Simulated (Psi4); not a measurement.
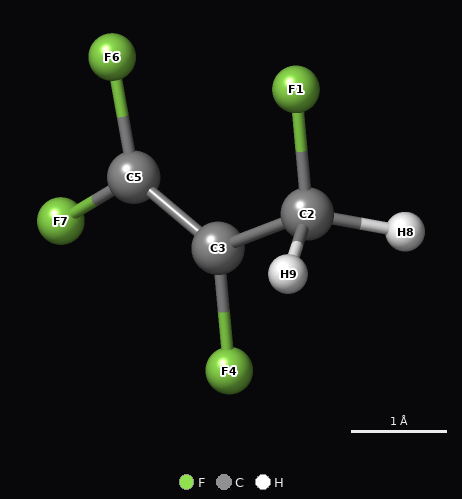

*The structure (ball-and-stick view, seen at a tilt; atoms are numbered from 1 in the order of the input).*

**Energy and gradient calculation of C3H2F4**

The run: energy and gradient calculation of C3H2F4, SMILES FCC(F)=C(F)F. Method and program: r2SCAN/6-31G*, RKS (Psi4 1.11).

The geometry comes from this level: PBE0-D4/def2-TZVP.

The input (c3h2f4.inp):
```
memory 1600 mb

molecule {
  0 1
  F     -1.259700     1.424300     0.036600
  C     -1.185100     0.068700     0.194200
  C      0.206400    -0.437300     0.026300
  F      0.276600    -1.767700     0.179600
  C      1.321400     0.223400    -0.240700
  F      1.409000     1.516000    -0.415500
  F      2.488200    -0.362800    -0.361600
  H     -1.546900    -0.194400     1.195100
  H     -1.836000    -0.412600    -0.545100
  symmetry c1
}

set basis 6-31G*
set reference rks
set scf_type df
set guess core

result, w = gradient('r2scan', return_wfn=True)
print_variables()
```

Command:
```bash
psi4 -n 1 c3h2f4.inp c3h2f4.out
```

The program's output:
```
Psi4 1.11 release

gradient() will perform analytic gradient computation.

   => Loading Basis Set <=

    Name: 6-31G*
    Role: ORBITAL
    Keyword: BASIS

         ---------------------------------------------------------
                                   SCF
                              RKS Reference
                        1 Threads,   1525 MiB Core
         ---------------------------------------------------------

  ==> Geometry <==

    Molecular point group: c1
    Full point group: C1

    Geometry (in Angstrom), charge = 0, multiplicity = 1:

       Center              X                  Y                   Z               Mass
    ------------   -----------------  -----------------  -----------------  -----------------
         F           -1.751469475739     1.310004400009     0.126448121276    18.998403162730
         C           -1.676869475739    -0.045595599991     0.284048121276    12.000000000000
         C           -0.285369475739    -0.551595599991     0.116148121276    12.000000000000
         F           -0.215169475739    -1.881995599991     0.269448121276    18.998403162730
         C            0.829630524261     0.109104400009    -0.150851878724    12.000000000000
         F            0.917230524261     1.401704400009    -0.325651878724    18.998403162730
         F            1.996430524261    -0.477095599991    -0.271751878724    18.998403162730
         H           -2.038669475739    -0.308695599991     1.284948121276     1.007825032230
         H           -2.327769475739    -0.526895599991    -0.455251878724     1.007825032230

  Running in c1 symmetry.

  Rotational constants: A =      0.11814  B =      0.07786  C =      0.04735 [cm^-1]
  Rotational constants: A =   3541.73709  B =   2334.18009  C =   1419.52189 [MHz]
  Nuclear repulsion =  319.177697737356198

  Charge       = 0
  Multiplicity = 1
  Electrons    = 56
  Nalpha       = 28
  Nbeta        = 28

  ==> Algorithm <==

  SCF Algorithm Type is DF.
  DIIS enabled.
  MOM disabled.
  Fractional occupation disabled.
  Guess Type is CORE.
  Energy threshold   = 1.00e-08
  Density threshold  = 1.00e-08
  Integral threshold = 1.00e-12

  ==> Primary Basis <==

  Basis Set: 6-31G*
    Blend: 6-31G*
    Number of shells: 46
    Number of basis functions: 109
    Number of Cartesian functions: 109
    Spherical Harmonics?: false
    Max angular momentum: 2

  ==> DFT Potential <==

   => LibXC <=

    Version 7.1.2

   => Composite Functional: R2SCAN <=

    r2SCAN Meta-GGA XC Functional  (0.1021/acs.jpclett.0c02405)

    Deriv               =              1
    GGA                 =           TRUE
    Meta                =           TRUE

    Exchange Hybrid     =          FALSE
    MP2 Hybrid          =          FALSE

   => Exchange Functionals <=

    1.0000   XC_MGGA_X_R2SCAN

   => Correlation Functionals <=

    1.0000   XC_MGGA_C_R2SCAN

   => LibXC Density Thresholds  <==

    XC_MGGA_C_R2SCAN:  1.00E-15
    XC_MGGA_X_R2SCAN:  1.00E-11

   => Molecular Quadrature <=

    Radial Scheme          =       TREUTLER
    Pruning Scheme         =           NONE
    Nuclear Scheme         =       TREUTLER

    Blocking Scheme        =         OCTREE
    BS radius alpha        =              1
    Pruning alpha          =              1
    Radial Points          =             75
    Spherical Points       =            302
    Total Points           =         191762
    Total Blocks           =           1475
    Max Points             =            256
    Max Functions          =            106
    Weights Tolerance      =       1.00E-15

   => Loading Basis Set <=

    Name: (6-31G* AUX)
    Role: JKFIT
    Keyword: DF_BASIS_SCF

  ==> Integral Setup <==

  DFHelper Memory: AOs need 0.059 GiB; user supplied 0.059 GiB.
  SCF_SUBTYPE=INCORE selected. In-core MEM_DF algorithm will be used.
  Using in-core AOs.

  ==> MemDFJK: Density-Fitted J/K Matrices <==

    J tasked:                   Yes
    K tasked:                    No
    wK tasked:                   No
    Memory [MiB]:                59
    Algorithm:                 Core
    Schwarz Cutoff:           1E-12
    Mask sparsity (%):       3.0805
    Fitting Condition:        1E-10

   => Auxiliary Basis Set <=

  Basis Set: (6-31G* AUX)
    Blend: CC-PVDZ-JKFIT
    Number of shells: 186
    Number of basis functions: 617
    Number of Cartesian functions: 617
    Spherical Harmonics?: false
    Max angular momentum: 3

  Cached 50.0% of DFT collocation blocks in 0.587 [GiB].

  Minimum eigenvalue in the overlap matrix is 1.7823335400E-03.
  Reciprocal condition number of the overlap matrix is 2.6778834471E-04.
    Using symmetric orthogonalization.

  ==> Pre-Iterations <==

  SCF Guess: Core (One-Electron) Hamiltonian.

   -------------------------------------------------------
    Irrep   Nso     Nmo     Nalpha   Nbeta   Ndocc  Nsocc
   -------------------------------------------------------
     A        109     109      28      28      28       0
   -------------------------------------------------------
    Total     109     109      28      28      28       0
   -------------------------------------------------------

  ==> Iterations <==

                           Total Energy        Delta E     RMS |[F,P]|

   @DF-RKS iter   1:  -466.62845813483671   -4.66628e+02   7.59731e-02 DIIS/ADIIS
   @DF-RKS iter   2:  -331.09755896425708    1.35531e+02   1.06284e-01 ADIIS
   @DF-RKS iter   3:  -505.56819023356400   -1.74471e+02   4.13112e-02 DIIS/ADIIS
   @DF-RKS iter   4:  -491.79048968507618    1.37777e+01   5.02773e-02 DIIS/ADIIS
   @DF-RKS iter   5:  -512.84115835186606   -2.10507e+01   2.01619e-02 DIIS/ADIIS
   @DF-RKS iter   6:  -514.30858965024993   -1.46743e+00   7.76922e-03 DIIS/ADIIS
   @DF-RKS iter   7:  -514.50498224562580   -1.96393e-01   4.11414e-03 DIIS/ADIIS
   @DF-RKS iter   8:  -514.57743916466870   -7.24569e-02   1.26455e-03 DIIS/ADIIS
   @DF-RKS iter   9:  -514.58484388587965   -7.40472e-03   3.54035e-04 DIIS/ADIIS
   @DF-RKS iter  10:  -514.58518747895221   -3.43593e-04   1.66132e-04 DIIS/ADIIS
   @DF-RKS iter  11:  -514.58534826337905   -1.60784e-04   2.53200e-05 DIIS
   @DF-RKS iter  12:  -514.58535064153091   -2.37815e-06   9.91561e-06 DIIS
   @DF-RKS iter  13:  -514.58535101618691   -3.74656e-07   2.73714e-06 DIIS
   @DF-RKS iter  14:  -514.58535105427438   -3.80875e-08   3.26167e-07 DIIS
   @DF-RKS iter  15:  -514.58535105455837   -2.83990e-10   1.95116e-07 DIIS
   @DF-RKS iter  16:  -514.58535105470617   -1.47793e-10   2.85788e-08 DIIS
   @DF-RKS iter  17:  -514.58535105471003   -3.86535e-12   3.54138e-09 DIIS
  Energy and wave function converged.

  ==> Post-Iterations <==

   Electrons on quadrature grid:
      Ntotal   =   55.9999825310 ; deviation = -1.747e-05

    Orbital Energies [Eh]
    ---------------------

    Doubly Occupied:

       1A    -24.553418     2A    -24.550853     3A    -24.531319
       4A    -24.503511     5A    -10.216137     6A    -10.147279
       7A    -10.140739     8A     -1.258605     9A     -1.202830
      10A     -1.194765    11A     -1.169556    12A     -0.773559
      13A     -0.690581    14A     -0.596620    15A     -0.550708
      16A     -0.531985    17A     -0.498886    18A     -0.480013
      19A     -0.469036    20A     -0.467003    21A     -0.416580
      22A     -0.413399    23A     -0.403996    24A     -0.384836
      25A     -0.378210    26A     -0.318553    27A     -0.316715
      28A     -0.216830

    Virtual:

      29A      0.006921    30A      0.025155    31A      0.106620
      32A      0.127308    33A      0.139658    34A      0.159909
      35A      0.210310    36A      0.351650    37A      0.426595
      38A      0.487153    39A      0.500366    40A      0.513780
      41A      0.516879    42A      0.562944    43A      0.623177
      44A      0.636203    45A      0.658083    46A      0.693154
      47A      0.791374    48A      0.832605    49A      0.904074
      50A      0.974976    51A      1.041927    52A      1.081901
      53A      1.115124    54A      1.144508    55A      1.160894
      56A      1.186028    57A      1.201728    58A      1.245737
      59A      1.271518    60A      1.346492    61A      1.370065
      62A      1.376274    63A      1.384471    64A      1.401557
      65A      1.451932    66A      1.479932    67A      1.545768
      68A      1.618815    69A      1.661844    70A      1.710890
      71A      1.717617    72A      1.769234    73A      1.770721
      74A      1.810971    75A      1.811447    76A      1.822877
      77A      1.833887    78A      1.923939    79A      1.941241
      80A      1.954987    81A      1.977946    82A      2.000313
      83A      2.051740    84A      2.051908    85A      2.063213
      86A      2.151064    87A      2.208854    88A      2.253715
      89A      2.266651    90A      2.362599    91A      2.399493
      92A      2.433363    93A      2.483482    94A      2.647618
      95A      2.698103    96A      2.731641    97A      2.879394
      98A      3.023705    99A      3.059390   100A      3.101103
     101A      3.253492   102A      3.346408   103A      4.097366
     104A      4.218662   105A      4.345488   106A      4.452118
     107A      4.619391   108A      5.083503   109A      5.879646

    Final Occupation by Irrep:
              A
    DOCC [    28 ]
    NA   [    28 ]
    NB   [    28 ]

  @DF-RKS Final Energy:  -514.58535105471003

   => Energetics <=

    Nuclear Repulsion Energy =            319.1776977373561976
    One-Electron Energy =               -1346.8067322935683023
    Two-Electron Energy =                 571.7288748959875875
    DFT Exchange-Correlation Energy =     -58.6851913944855852
    Empirical Dispersion Energy =           0.0000000000000000
    VV10 Nonlocal Energy =                  0.0000000000000000
    Total Energy =                       -514.5853510547100313

Computation Completed

Properties will be evaluated at   0.000000,   0.000000,   0.000000 [a0]

Properties computed using the SCF density matrix

 Multipole Moments:

 ------------------------------------------------------------------------------------
     Multipole            Electronic (a.u.)      Nuclear  (a.u.)        Total (a.u.)
 ------------------------------------------------------------------------------------

 L = 1.  Multiply by 2.5417464519 to convert [e a0] to [Debye]
 Dipole X            :          4.5959623           -4.9867806           -0.3908183
 Dipole Y            :          0.8634088           -1.1159846           -0.2525757
 Dipole Z            :         -0.8710173            0.9679079            0.0968905
 Magnitude           :                                                    0.4753117

 ------------------------------------------------------------------------------------

	total time  =         17 seconds =       0.28 minutes

         ------------------------------------------------------------
                                   SCF GRAD
         ------------------------------------------------------------

  ==> Geometry <==

    Molecular point group: c1
    Full point group: C1

    Geometry (in Angstrom), charge = 0, multiplicity = 1:

       Center              X                  Y                   Z               Mass
    ------------   -----------------  -----------------  -----------------  -----------------
         F           -1.751469475739     1.310004400009     0.126448121276    18.998403162730
         C           -1.676869475739    -0.045595599991     0.284048121276    12.000000000000
         C           -0.285369475739    -0.551595599991     0.116148121276    12.000000000000
         F           -0.215169475739    -1.881995599991     0.269448121276    18.998403162730
         C            0.829630524261     0.109104400009    -0.150851878724    12.000000000000
         F            0.917230524261     1.401704400009    -0.325651878724    18.998403162730
         F            1.996430524261    -0.477095599991    -0.271751878724    18.998403162730
         H           -2.038669475739    -0.308695599991     1.284948121276     1.007825032230
         H           -2.327769475739    -0.526895599991    -0.455251878724     1.007825032230

  Nuclear repulsion =  319.177697737356198

  ==> Basis Set <==

  Basis Set: 6-31G*
    Blend: 6-31G*
    Number of shells: 46
    Number of basis functions: 109
    Number of Cartesian functions: 109
    Spherical Harmonics?: false
    Max angular momentum: 2

  ==> DFJKGrad: Density-Fitted SCF Gradients <==

    Gradient:                    1
    J tasked:                  Yes
    K tasked:                   No
    wK tasked:                  No
    Integrals threads:           1
    Memory [MiB]:             1144
    Schwarz Cutoff:          1E-12
    Fitting Condition:       1E-10

   => Auxiliary Basis Set <=

  Basis Set: (6-31G* AUX)
    Blend: CC-PVDZ-JKFIT
    Number of shells: 186
    Number of basis functions: 617
    Number of Cartesian functions: 617
    Spherical Harmonics?: false
    Max angular momentum: 3

  ==> DFT Potential <==

   => LibXC <=

    Version 7.1.2

   => Composite Functional: R2SCAN <=

    r2SCAN Meta-GGA XC Functional  (0.1021/acs.jpclett.0c02405)

    Deriv               =              1
    GGA                 =           TRUE
    Meta                =           TRUE

    Exchange Hybrid     =          FALSE
    MP2 Hybrid          =          FALSE

   => Exchange Functionals <=

    1.0000   XC_MGGA_X_R2SCAN

   => Correlation Functionals <=

    1.0000   XC_MGGA_C_R2SCAN

   => LibXC Density Thresholds  <==

    XC_MGGA_C_R2SCAN:  1.00E-15
    XC_MGGA_X_R2SCAN:  1.00E-11

   => Molecular Quadrature <=

    Radial Scheme          =       TREUTLER
    Pruning Scheme         =           NONE
    Nuclear Scheme         =       TREUTLER

    Blocking Scheme        =         OCTREE
    BS radius alpha        =              1
    Pruning alpha          =              1
    Radial Points          =             75
    Spherical Points       =            302
    Total Points           =         191762
    Total Blocks           =           1475
    Max Points             =            256
    Max Functions          =            106
    Weights Tolerance      =       1.00E-15

  -Total Gradient:
     Atom            X                  Y                   Z
    ------   -----------------  -----------------  -----------------
       1       -0.001954321442    -0.010600593965     0.001641174444
       2        0.000316067476     0.004491033190    -0.000625593795
       3        0.007351306631    -0.004605913015    -0.000625759331
       4       -0.000887114177     0.013564504002    -0.001544456249
       5        0.002286807143    -0.000003041378    -0.000384210725
       6        0.001483760716    -0.015923565094     0.001728010977
       7       -0.012841704958     0.008517795311     0.001075422564
       8        0.001465010778     0.001855650407    -0.002591143056
       9        0.002133772734     0.002378803743     0.001469097918

	total time  =          2 seconds =       0.03 minutes

  Variable Map:
  ----------------------------------------------------------------------------
  "CURRENT ENERGY"              =>    -514.585351054710
  "CURRENT REFERENCE ENERGY"    =>    -514.585351054710
  "DD SOLVATION ENERGY"         =>       0.000000000000
  "DFT FUNCTIONAL TOTAL ENERGY" =>    -514.585351054710
  "DFT TOTAL ENERGY"            =>    -514.585351054710
  "DFT VV10 ENERGY"             =>       0.000000000000
  "DFT XC ENERGY"               =>     -58.685191394486
  "GRID ELECTRONS ALPHA"        =>      27.999991265491
  "GRID ELECTRONS BETA"         =>      27.999991265491
  "GRID ELECTRONS TOTAL"        =>      55.999982530983
  "NUCLEAR REPULSION ENERGY"    =>     319.177697737356
  "ONE-ELECTRON ENERGY"         =>   -1346.806732293568
  "PCM POLARIZATION ENERGY"     =>       0.000000000000
  "PE ENERGY"                   =>       0.000000000000
  "SCF ITERATION ENERGY"        =>    -514.585351054710
  "SCF ITERATIONS"              =>      17.000000000000
  "SCF TOTAL ENERGY"            =>    -514.585351054710
  "TWO-ELECTRON ENERGY"         =>     571.728874895988
  "XC GRID RADIAL POINTS"       =>      75.000000000000
  "XC GRID SPHERICAL POINTS"    =>     302.000000000000
  "XC GRID TOTAL POINTS"        =>  191762.000000000000

  Array Variable Map:
  ----------------------------------------------------------------------------
  "CURRENT DIPOLE"              =>      -0.390818269912 ... 0.096890542158 1 by 3
  "CURRENT GRADIENT"            =>      -0.001954321442 ... 0.001469097918 9 by 3
  "DFT TOTAL GRADIENT"          =>      -0.001954321442 ... 0.001469097918 9 by 3
  "SCF DIPOLE"                  =>      -0.390818269912 ... 0.096890542158 1 by 3
  "SCF TOTAL ENERGIES"          =>    -466.628458134837 ... -514.585351054710 1 by 17
  "SCF TOTAL GRADIENT"          =>      -0.001954321442 ... 0.001469097918 9 by 3

    Psi4 run time: 0:00:18.54
```

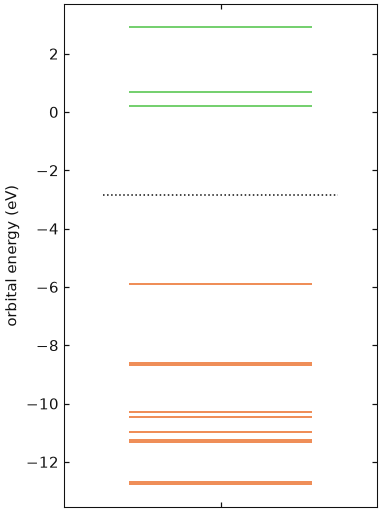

*Orbital energies near the frontier; the dotted line parts filled from empty levels, and levels within 0.02 eV of each other stand side by side.*

Highest filled −5.90 eV, lowest empty 0.19 eV, 6.09 eV apart.

Key numbers:

| quantity | value |
| --- | --- |
| outcome | converged |
| total energy | −514.585351 hartree |
| basis functions | 109 |
| largest force | 0.827 eV/Å |
| HOMO | −5.90 eV |
| LUMO | 0.19 eV |
| dipole moment | 1.21 D |
| hardware | 1 thread of Intel Xeon (Granite Rapids), 128 GiB of memory available, shared host |
| wall time | 20 s |
| peak memory | 0.87 GiB |
